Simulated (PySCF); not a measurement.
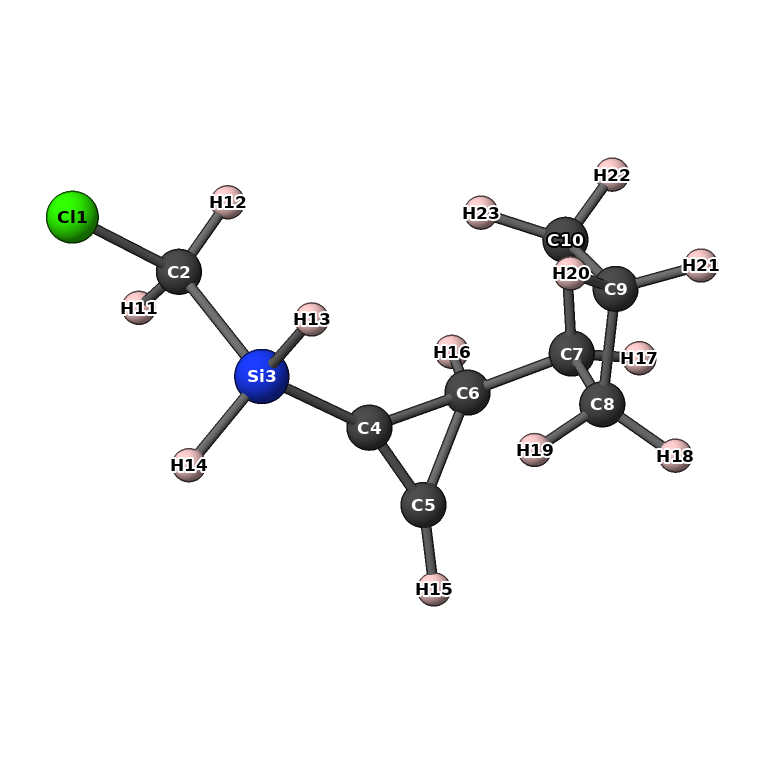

The questions are on Hirshfeld charges. The computed structure is the end point of a GFN2-xTB optimisation. No frequency run is at hand to confirm it as a minimum. Properties computed with PBE0/pcSseg-1, gas phase (PySCF 2.14.0).

List the Hirshfeld charges.

```csv
atom,value (e)
Cl1,−0.08
C2,−0.12
Si3,0.34
C4,−0.11
C5,−0.03
C6,−0.05
C7,−0.03
C8,−0.08
C9,−0.07
C10,−0.07
H11,0.05
H12,0.05
H13,−0.07
H14,−0.07
H15,0.08
H16,0.03
H17,0.04
H18,0.03
H19,0.03
H20,0.03
H21,0.04
H22,0.03
H23,0.03
```

The geometry is semi-empirical. Around Si such bond lengths and angles can be off by a tenth of an ångström or more and by several degrees, and values that hang on the shape move with them.

Run time: the PBE0/pcSseg-1 NMR shielding run behind this (23 atoms in its input) needed 2 min of wall time on one thread of Arm Neoverse N1, with a peak memory of 1.2 GiB. The host was shared with other jobs.
